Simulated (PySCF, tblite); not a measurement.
**Dimethylamine (C₂H₇N): isotopologues and vibrational averages**

Aim: rotational constants, zero-point energies and shieldings of isotopologues of Dimethylamine (C₂H₇N) (`CNC`).

Programs: PySCF 2.14.0 with density-fitted response routines of our own, and tblite 0.8.0. All values are computed, except where a source is named. Atoms count from 0 throughout.

### 1 The starting structure

10 atoms, charge 0, multiplicity 1; geometry from: force field or distance geometry start.

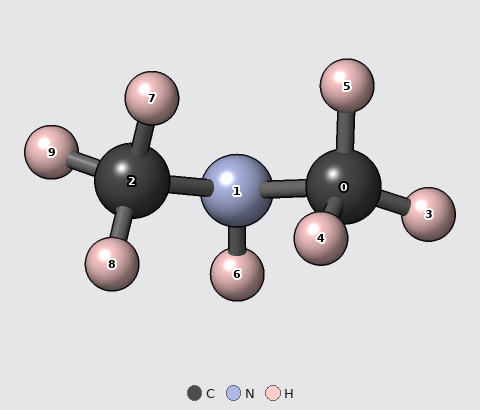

The starting geometry (carbon dark grey, nitrogen light blue, hydrogen pink), atoms numbered.

### 2 GFN2-xTB relaxation, lowest of a short conformer search

What the job is given:

```
{"job": {"xc": "GFN2-xTB", "basis": "xTB", "kind": "relax"}, "charge": 0, "multiplicity": 1}
C      1.122600     0.375800     0.009700
N      0.028400    -0.282300    -0.774300
C     -1.112000    -0.207100     0.107300
H      2.105900     0.197300    -0.409700
H      1.029400     0.110600     1.126300
H      0.849100     1.479700    -0.068700
H      0.294400    -1.274800    -0.972000
H     -1.167000     0.890100     0.452800
H     -1.077600    -0.901900     0.968400
H     -2.037700    -0.368800    -0.530000
```

On the command line:

```
OMP_NUM_THREADS=1 python ens_run.py task.json out
```

This one command runs the whole study; its stages follow in the order run.

The log of the run:

```text
step      E/eV     max force
  0    -292.22038    2.063
  1    -292.41719    0.947
  2    -292.48295    0.535
  3    -292.50253    0.370
  4    -292.51593    0.355
  5    -292.53203    0.479
  6    -292.55262    0.547
  7    -292.56638    0.345
  8    -292.57804    0.365
  9    -292.58932    0.342
 10    -292.59891    0.383
 11    -292.60520    0.258
 12    -292.60841    0.122
 13    -292.61021    0.125
 14    -292.61161    0.110
 15    -292.61253    0.084
 16    -292.61323    0.072
 17    -292.61404    0.096
 18    -292.61496    0.090
 19    -292.61586    0.090
 20    -292.61673    0.111
 21    -292.61789    0.132
 22    -292.61993    0.202
 23    -292.62332    0.234
 24    -292.62717    0.170
 25    -292.62972    0.117
 26    -292.63130    0.130
 27    -292.63293    0.145
 28    -292.63456    0.132
 29    -292.63585    0.087
 30    -292.63659    0.059
 31    -292.63705    0.068
 32    -292.63739    0.064
 33    -292.63756    0.054
 34    -292.63769    0.023
 35    -292.63774    0.021
 36    -292.63780    0.021
 37    -292.63782    0.015
 38    -292.63783    0.009
 39    -292.63784    0.007
 40    -292.63784    0.007
 41    -292.63785    0.006
 42    -292.63785    0.002
```

Gain 0.417 eV; displacement 0.24 Å root mean square.

### 3 Tight optimisation and Hessian

What the job is given:

```
{"job": {"xc": "PBE0", "basis": "pcSseg-1", "grid": 2, "temperatures": [300, 500], "kind": "geom"}, "charge": 0, "multiplicity": 1}
C      1.156652     0.367555     0.038534
N      0.045528    -0.216691    -0.682952
C     -1.194213    -0.159180     0.062806
H      2.060218     0.271827    -0.560747
H      1.333778    -0.094298     1.022759
H      0.951320     1.427456     0.192218
H      0.260014    -1.184015    -0.908999
H     -1.457120     0.887750     0.217915
H     -1.138269    -0.648831     1.047934
H     -1.982377    -0.632957    -0.519580
```

The log of the run:

```text
step   0  E = -3672.9403313 eV  max force = 0.41265
step   1  E = -3672.9517355 eV  max force = 0.07362
step   2  E = -3672.9520089 eV  max force = 0.00709
step   3  E = -3672.9520176 eV  max force = 0.00366
step   4  E = -3672.9520182 eV  max force = 0.00024
step   5  E = -3672.9520182 eV  max force = 0.00024
harmonic wavenumbers (cm-1): 237.3 272.0 386.6 778.6 969.3 1040.5 1106.6 1187.4 1215.2 1270.3 1434.4 1462.7 1468.4 1480.6 1487.5 1510.3 1519.8 2939.7 2944.3 3070.6 3072.6 3127.7 3128.0 3548.8
```

It took 3.4 min on 1 thread of AMD EPYC 7B13, shared host.

### 4 Displacements along the modes, parent

What the job is given:

```
{"job": {"xc": "PBE0", "basis": "pcSseg-1", "grid": 2, "temperatures": [300, 500], "kind": "vib", "mass_numbers": [12, 14, 12, 1, 1, 1, 1, 1, 1, 1]}, "charge": 0, "multiplicity": 1}
C      1.160843     0.362534     0.037380
N      0.043784    -0.208513    -0.678968
C     -1.195917    -0.165237     0.061543
H      2.075407     0.260264    -0.556579
H      1.344249    -0.084712     1.034525
H      0.989982     1.436120     0.188375
H      0.255886    -1.167315    -0.935495
H     -1.496486     0.879348     0.213518
H     -1.151355    -0.643178     1.060299
H     -1.990862    -0.650693    -0.514708
```

The log of the run:

```text
mode    cm-1    km/mol   phi_rrr   E(+)/cm-1  E(-)/cm-1
  1    237.28     0.17      -4.2      54.05      54.32
  2    271.97     3.45       3.3      54.08      54.27
  3    386.63     7.01      57.4      72.11      67.90
  4    778.63   122.22     241.7     155.33     137.70
  5    969.31     7.21     162.5     180.44     168.85
  6   1040.52     8.01       0.2     187.83     187.84
  7   1106.56     0.54       2.3     199.49     199.64
  8   1187.40     6.84      -3.9     213.76     214.10
  9   1215.19    30.79       0.1     219.03     218.94
 10   1270.35     0.04     -44.1     227.18     230.28
 11   1434.35     0.40       1.0     258.35     258.35
 12   1462.70     4.03     -59.6     261.26     265.57
 13   1468.38     7.84       1.4     264.48     264.27
 14   1480.62     6.54       0.4     266.66     266.56
 15   1487.46    16.00     -32.9     266.57     268.94
 16   1510.27     4.07     -61.5     269.66     274.09
 17   1519.77    18.13       0.0     273.82     273.83
 18   2939.66    55.86      88.8     534.85     528.58
 19   2944.33   152.09    1286.8     578.81     486.49
 20   3070.56    51.19    1007.2     590.59     518.24
 21   3072.64    19.79    -166.5     548.67     560.73
 22   3127.70    19.95    -718.0     539.82     591.37
 23   3127.96    24.54     908.7     598.30     532.97
 24   3548.80     1.08    2366.2     730.86     561.24
```

Run time: 3.6 min. Hardware: 1 thread of AMD EPYC 7B13, shared host.

### 5 Displacements along the modes, 2H at atom 3

The job, as its differences from that of step 4:

```diff
@@ -1,2 +1,2 @@
-{"job": {"xc": "PBE0", "basis": "pcSseg-1", "grid": 2, "temperatures": [300, 500], "kind": "vib", "mass_numbers": [12, 14, 12, 1, 1, 1, 1, 1, 1, 1]}, "charge": 0, "multiplicity": 1}
+{"job": {"xc": "PBE0", "basis": "pcSseg-1", "grid": 2, "temperatures": [300, 500], "kind": "vib", "mass_numbers": [12, 14, 12, 2, 1, 1, 1, 1, 1, 1]}, "charge": 0, "multiplicity": 1}
 C      1.160843     0.362534     0.037380
```

The log of the run:

```text
mode    cm-1    km/mol   phi_rrr   E(+)/cm-1  E(-)/cm-1
  1    218.63     0.65       6.1      49.19      48.52
  2    259.72     2.78      -3.5      56.57      56.40
  3    376.53     6.63     -52.7      66.26      70.10
  4    777.46   122.46     229.1     154.43     137.71
  5    853.01     0.56      86.9     156.92     150.77
  6   1006.47     6.70      96.6     184.98     178.06
  7   1063.15     5.15      27.9     192.87     190.57
  8   1161.01     6.33      69.2     211.75     206.84
  9   1205.21    29.35     148.8     222.50     211.80
 10   1233.80     2.78     -84.4     219.20     225.15
 11   1311.77    10.31      11.2     236.77     236.02
 12   1343.95     1.81     -14.7     241.77     242.87
 13   1448.54     1.25     -66.7     258.60     263.38
 14   1476.79     5.37     -64.0     263.69     268.26
 15   1478.31    14.97      51.3     268.03     264.23
 16   1505.48     4.16     -66.6     268.63     273.46
 17   1517.11    17.40     -10.9     272.93     273.68
 18   2282.78    17.88   -1219.5     370.13     457.72
 19   2941.52    71.45   -1541.8     478.56     589.24
 20   2948.76   133.73   -1732.4     473.59     597.72
 21   3071.40    38.54    1375.9     605.52     506.81
 22   3084.92    27.47   -1893.2     492.80     628.67
 23   3127.75    22.27    1103.0     606.35     527.16
 24   3548.78     1.09    2366.5     730.87     561.23
```

Run time: 3.9 min. Hardware: 1 thread of AMD EPYC 7B13, shared host.

### 6 Displacements along the modes, 2H at atom 6

The job, as its differences from that of step 5:

```diff
@@ -1,2 +1,2 @@
-{"job": {"xc": "PBE0", "basis": "pcSseg-1", "grid": 2, "temperatures": [300, 500], "kind": "vib", "mass_numbers": [12, 14, 12, 2, 1, 1, 1, 1, 1, 1]}, "charge": 0, "multiplicity": 1}
+{"job": {"xc": "PBE0", "basis": "pcSseg-1", "grid": 2, "temperatures": [300, 500], "kind": "vib", "mass_numbers": [12, 14, 12, 1, 1, 1, 2, 1, 1, 1]}, "charge": 0, "multiplicity": 1}
 C      1.160843     0.362534     0.037380
```

The log of the run:

```text
mode    cm-1    km/mol   phi_rrr   E(+)/cm-1  E(-)/cm-1
  1    237.25     0.17       4.2      54.32      54.06
  2    268.25     3.18       0.9      54.26      53.72
  3    384.60     7.65      59.1      71.80      67.46
  4    610.92    62.33     190.5     119.63     105.79
  5    928.53     2.26      -0.7     167.69     167.81
  6    954.84    23.69     187.4     178.76     165.35
  7   1094.05     1.88       1.7     197.21     197.34
  8   1150.29    20.54      -0.2     207.10     207.33
  9   1184.80     4.28       7.3     213.76     213.18
 10   1251.80     1.37      38.6     226.78     224.05
 11   1302.30    19.53      -0.2     234.52     234.53
 12   1436.46     1.42       0.9     258.74     258.74
 13   1462.23     4.05     -59.8     261.17     265.50
 14   1472.37     9.46       3.4     265.23     264.87
 15   1486.58    15.87      33.6     268.80     266.39
 16   1497.66    15.73       0.3     269.64     269.58
 17   1509.65     4.11      63.9     274.07     269.47
 18   2595.92     2.26   -1475.4     418.20     524.04
 19   2939.64    55.78     -88.7     528.59     534.84
 20   2944.32   152.61   -1286.7     486.49     578.81
 21   3070.87    50.28    1004.0     590.53     518.40
 22   3072.64    19.83     195.6     561.78     547.63
 23   3127.70    19.35    -311.6     553.80     576.15
 24   3128.30    25.01    -802.3     536.23     593.94
```

It took 3.4 min on 1 thread of AMD EPYC 7B13, shared host.

### 7 Displacements along the modes, 15N at atom 1, 2H at atom 3

The job, as its differences from that of step 6:

```diff
@@ -1,2 +1,2 @@
-{"job": {"xc": "PBE0", "basis": "pcSseg-1", "grid": 2, "temperatures": [300, 500], "kind": "vib", "mass_numbers": [12, 14, 12, 1, 1, 1, 2, 1, 1, 1]}, "charge": 0, "multiplicity": 1}
+{"job": {"xc": "PBE0", "basis": "pcSseg-1", "grid": 2, "temperatures": [300, 500], "kind": "vib", "mass_numbers": [12, 15, 12, 2, 1, 1, 1, 1, 1, 1]}, "charge": 0, "multiplicity": 1}
 C      1.160843     0.362534     0.037380
```

The log of the run:

```text
mode    cm-1    km/mol   phi_rrr   E(+)/cm-1  E(-)/cm-1
  1    218.40     0.66       6.1      49.25      48.56
  2    258.60     2.67       3.6      56.56      56.73
  3    373.49     6.70     -52.6      65.71      69.55
  4    773.96   121.92     224.0     153.54     137.20
  5    852.13     0.48      87.8     156.78     150.58
  6   1003.15     6.06      97.1     184.38     177.42
  7   1062.05     5.37     -25.5     190.47     192.60
  8   1154.94     6.61     -89.9     205.00     211.40
  9   1187.60    28.67    -108.7     210.04     217.87
 10   1225.30     1.41     -65.1     218.36     222.92
 11   1309.25    10.12      -5.6     235.78     236.13
 12   1343.66     1.80     -16.1     241.67     242.87
 13   1447.96     1.32      64.9     263.20     258.55
 14   1474.80     2.41      40.5     267.13     264.23
 15   1478.01    17.45      51.2     267.96     264.16
 16   1504.71     4.73      66.4     273.32     268.51
 17   1513.64    15.46      21.3     273.35     271.84
 18   2282.77    17.83   -1219.5     370.12     457.72
 19   2941.51    71.54   -1542.3     478.54     589.25
 20   2948.74   133.82    1732.7     597.72     473.58
 21   3071.40    38.54    1375.8     605.52     506.81
 22   3084.92    27.46   -1893.1     492.80     628.67
 23   3127.75    22.27    1103.1     606.35     527.15
 24   3540.89     1.00    2357.9     729.11     560.08
```

It took 4 min on 1 thread of AMD EPYC 7B13, shared host.

### 8 Displacements along the modes, 2H at atom 5

The job, as its differences from that of step 7:

```diff
@@ -1,2 +1,2 @@
-{"job": {"xc": "PBE0", "basis": "pcSseg-1", "grid": 2, "temperatures": [300, 500], "kind": "vib", "mass_numbers": [12, 15, 12, 2, 1, 1, 1, 1, 1, 1]}, "charge": 0, "multiplicity": 1}
+{"job": {"xc": "PBE0", "basis": "pcSseg-1", "grid": 2, "temperatures": [300, 500], "kind": "vib", "mass_numbers": [12, 14, 12, 1, 1, 2, 1, 1, 1, 1]}, "charge": 0, "multiplicity": 1}
 C      1.160843     0.362534     0.037380
```

The log of the run:

```text
mode    cm-1    km/mol   phi_rrr   E(+)/cm-1  E(-)/cm-1
  1    217.44     0.48      -5.9      48.23      48.59
  2    263.91     3.15       6.3      55.19      54.33
  3    374.70     5.97      55.0      69.84      65.83
  4    759.42   110.24     176.8     148.93     136.03
  5    918.41    19.56     -10.2     165.38     166.02
  6    970.02     5.52     153.0     180.22     169.33
  7   1073.17     1.12     -10.9     193.01     194.05
  8   1150.82     5.73     -26.8     206.58     208.43
  9   1204.84     6.99      39.9     218.37     215.58
 10   1216.42    19.47    -108.0     215.22     222.98
 11   1327.84    11.67      16.1     239.86     238.66
 12   1357.28    11.34      23.0     245.53     243.92
 13   1448.56     2.18      63.6     263.26     258.72
 14   1467.81     5.52      10.8     264.73     263.85
 15   1484.86     5.61       9.3     267.76     267.01
 16   1486.97     9.55      74.5     270.40     265.01
 17   1515.14    15.36      33.7     274.06     271.64
 18   2260.38    18.97    1225.7     453.89     365.89
 19   2941.72    73.53   -1540.0     478.66     589.21
 20   2947.48   134.97    1728.4     597.33     473.48
 21   3071.49    34.84   -1385.2     506.52     605.91
 22   3115.38    26.33   -1906.3     497.86     634.71
 23   3127.75    22.27    1103.0     606.35     527.15
 24   3548.67     1.25    2367.7     730.90     561.17
```

It took 3.8 min on 1 thread of AMD EPYC 7B13, shared host.

### 9 Vibrational averages by isotopologue

What the job is given:

```
{"job": {"xc": "PBE0", "basis": "pcSseg-1", "grid": 2, "temperatures": [300, 500], "kind": "iso"}, "charge": 0, "multiplicity": 1}
C      1.160843     0.362534     0.037380
N      0.043784    -0.208513    -0.678968
C     -1.195917    -0.165237     0.061543
H      2.075407     0.260264    -0.556579
H      1.344249    -0.084712     1.034525
H      0.989982     1.436120     0.188375
H      0.255886    -1.167315    -0.935495
H     -1.496486     0.879348     0.213518
H     -1.151355    -0.643178     1.060299
H     -1.990862    -0.650693    -0.514708
```

The log of the run:

```text
parent
  Be/MHz 35063.078 9356.933 8279.287
  B0/MHz 34847.636 9245.831 8180.207
  ZPE/cm-1 20329.5
  <sigma>(0 K)/ppm 140.195 225.621 140.204 28.059 28.549 28.527 31.142 28.530 28.545 28.057
2H at atom 3
  Be/MHz 34707.815 8668.453 7718.331
  B0/MHz 34469.897 8568.926 7630.078
  ZPE/cm-1 19621.4
  <sigma>(0 K)/ppm 140.475 225.684 140.235 28.180 28.564 28.543 31.151 28.529 28.543 28.056
2H at atom 6
  Be/MHz 30888.535 9301.985 8064.094
  B0/MHz 30682.378 9196.194 7968.167
  ZPE/cm-1 19556.0
  <sigma>(0 K)/ppm 140.316 226.763 140.325 28.072 28.565 28.536 31.297 28.540 28.562 28.071
15N at atom 1, 2H at atom 3
  Be/MHz 34053.144 8667.315 7686.082
  B0/MHz 33832.476 8568.549 7599.168
  ZPE/cm-1 19589.8
  <sigma>(0 K)/ppm 140.485 225.724 140.245 28.180 28.564 28.544 31.154 28.529 28.543 28.056
2H at atom 5
  Be/MHz 31774.918 8982.371 7947.213
  B0/MHz 31577.257 8877.771 7853.598
  ZPE/cm-1 19625.2
  <sigma>(0 K)/ppm 140.518 225.756 140.218 28.076 28.566 28.652 31.151 28.532 28.546 28.056
```

Rotational constants (MHz) at equilibrium and in the ground state:

```csv
isotopologue,Be,B0,zero-point change (cm⁻¹)
parent,"35063.1, 9356.9, 8279.3","34847.6, 9245.8, 8180.2",0.0
2H at atom 3,"34707.8, 8668.5, 7718.3","34469.9, 8568.9, 7630.1",-708.1
2H at atom 6,"30888.5, 9302.0, 8064.1","30682.4, 9196.2, 7968.2",-773.5
"15N at atom 1, 2H at atom 3","34053.1, 8667.3, 7686.1","33832.5, 8568.5, 7599.2",-739.7
2H at atom 5,"31774.9, 8982.4, 7947.2","31577.3, 8877.8, 7853.6",-704.3
```

Shieldings of the first species (ppm): at equilibrium, the vibrational parts at 0 K, and the averages:

```csv
atom,equilibrium,anharmonic,harmonic,0 K,300 K,500 K
C0,145.10,-0.33,-4.58,140.20,140.11,140.01
N1,236.43,-0.89,-9.92,225.62,226.87,228.38
C2,145.10,-0.32,-4.58,140.20,140.12,140.03
H3,28.75,-0.01,-0.68,28.06,28.06,28.06
H4,29.26,-0.11,-0.61,28.55,28.53,28.48
H5,29.24,-0.08,-0.63,28.53,28.50,28.46
H6,32.01,-0.15,-0.72,31.14,31.14,31.11
H7,29.24,-0.08,-0.63,28.53,28.51,28.47
H8,29.26,-0.11,-0.61,28.54,28.52,28.48
H9,28.75,-0.02,-0.68,28.06,28.06,28.05
```

Isotope effects on the shieldings at 0 K (ppb; positive means more shielded):

```csv
atom,2H at atom 3,2H at atom 6,"15N at atom 1, 2H at atom 3",2H at atom 5
C0,279,121,290,322
N1,63,1142,103,134
C2,31,121,41,14
H3,121,14,121,17
H4,15,17,16,17
H5,16,9,17,125
H6,10,155,12,10
H7,-2,9,-1,2
H8,-2,17,-2,1
H9,-1,14,-1,-1
```

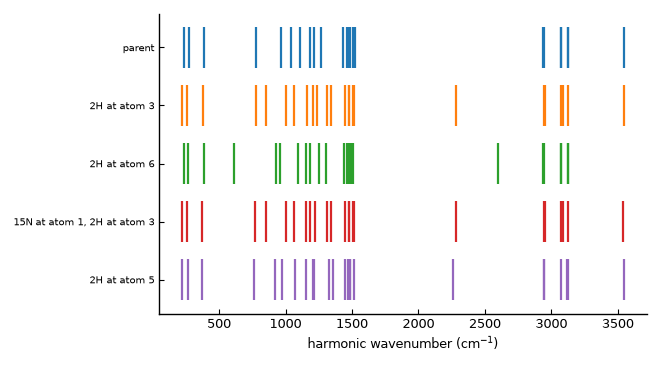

Harmonic wavenumbers of each isotopologue.

### 10 Outcome

| quantity | value |
| --- | --- |
| point group | Cs |
| B0 of the first species | 34847.6, 9245.8, 8180.2 MHz |
| zero-point energy | 20330 cm⁻¹ |
| zero-point change of σ(N1) | -10.81 ppm |

In words: Zero-point motion changes the shielding of N1 most, by -10.81 ppm. The largest secondary isotope effect is 1142 ppb on N1, 1 bond from the change (2H at atom 6). The job flags a low mode; perturbation theory is less sure for low modes. Internal rotors are held in one well.
